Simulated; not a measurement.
# CH3FGeO: what the fields show

Input file:

```
crystal:
  periodic: [false, false, false]
  atoms:
    - {symbol: F, position_ang: [-2.232709, -0.000524, -0.018999]}
    - {symbol: Ge, position_ang: [-0.615126, 0.286020, -0.556266]}
    - {symbol: C, position_ang: [0.798204, -0.087095, 0.630753]}
    - {symbol: O, position_ang: [0.446378, -1.146900, -0.289540]}
    - {symbol: H, position_ang: [-0.678625, 0.832594, -1.970799]}
    - {symbol: H, position_ang: [1.790551, 0.338091, 0.486314]}
    - {symbol: H, position_ang: [0.552526, -0.290186, 1.672736]}
basis:
  gaussian: {orbitals: def2-TZVPP}
hamiltonian: {xc: pbe0, dispersion: d4}
output: {orbitals: {seedname: orbitals}}
```

Command:

```sh
dft run in.yaml --threads 2 --pin off --events-out ev --progress --plain --max-ram 4352MiB
```

Geometry: PBE0-D4/def2-TZVP.

These are results of RKS PBE0-D4/def2-TZVPP, not measurements.

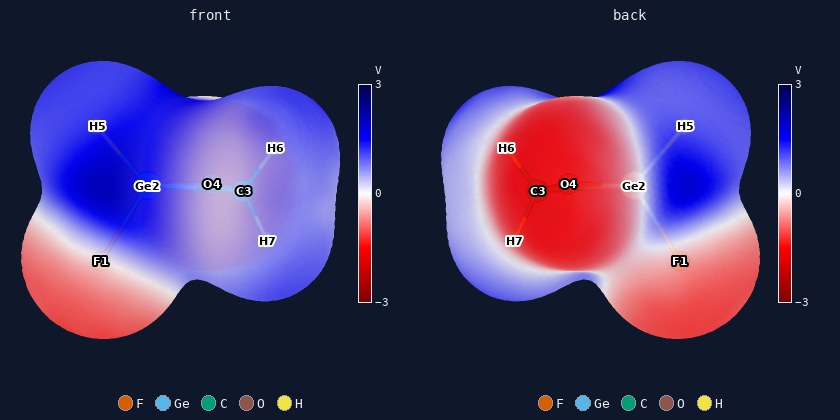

Figure 1. The molecular electrostatic potential painted on the density surface at 0.002 e/bohr³, seen from the front and from behind; the colour scale runs from red (negative) to blue (positive).

### Describe the electrostatic potential map.

The most negative region (about −1.6 V, or −37 kcal/mol for a unit charge) lies over O4, the most positive (about +2.0 V, or +46 kcal/mol for a unit charge) over Ge2. O4 is a likely acceptor of a hydrogen bond.

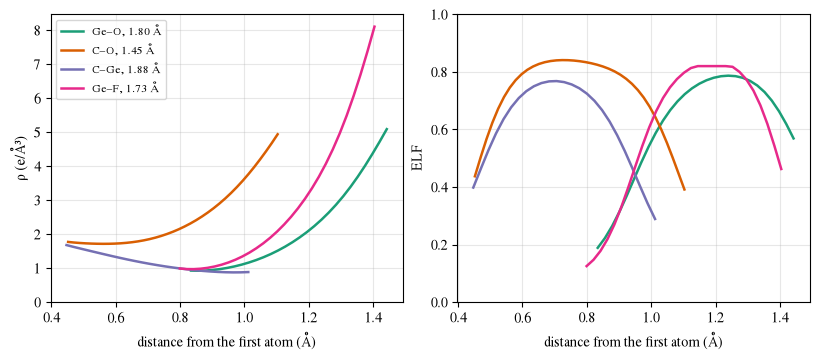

Figure 2. Total electron density and electron localisation function along straight lines between neighbouring atoms. The curves leave out the atomic cores.

### Compare the contacts.

Ge–O (1.80 Å): ρ is about 0.95 e/Å³ halfway; the ELF peaks at about 0.80 in the valence shell of O, 0.6 Å from its nucleus, and is about 0.30 at the midpoint.
C–O (1.45 Å): the density is about 1.9 e/Å³ at the midpoint; the ELF peaks at about 0.85 between the atoms, as expected for a polar covalent bond.
C–Ge (1.88 Å): ρ at the midpoint is about 0.88 e/Å³; the ELF peaks at about 0.75 in the valence shell of C, 0.7 Å from its nucleus, and is about 0.45 at the midpoint.
Ge–F (1.73 Å): the density is about 0.98 e/Å³ at the midpoint; the ELF peaks at about 0.80 in the valence shell of F, 0.6 Å from its nucleus, and is about 0.20 at the midpoint.

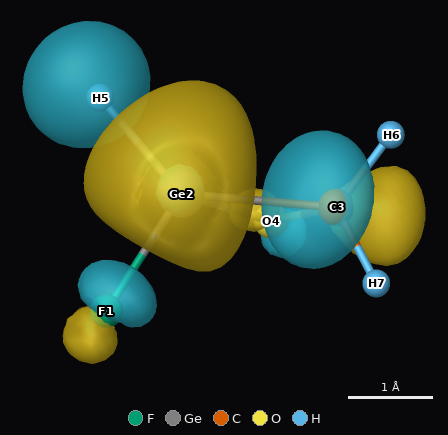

Figure 3. One frontier orbital at ±0.15 Å⁻³ᐟ² (yellow and cyan are the two phases), seen at a tilt.

### Which orbital is it: HOMO or LUMO?

The LUMO, at −0.95 eV. It lies mainly on Ge2 (about 50 %), C3 (about 20 %), H5 (about 15 %) and F1 (about 10 %).

Cost: the PBE0-D4/def2-TZVPP single point behind this (7 atoms in its input) took 3.1 s of wall time on 2 threads of Arm Neoverse V1. The host was shared with other jobs. The program was a development build.
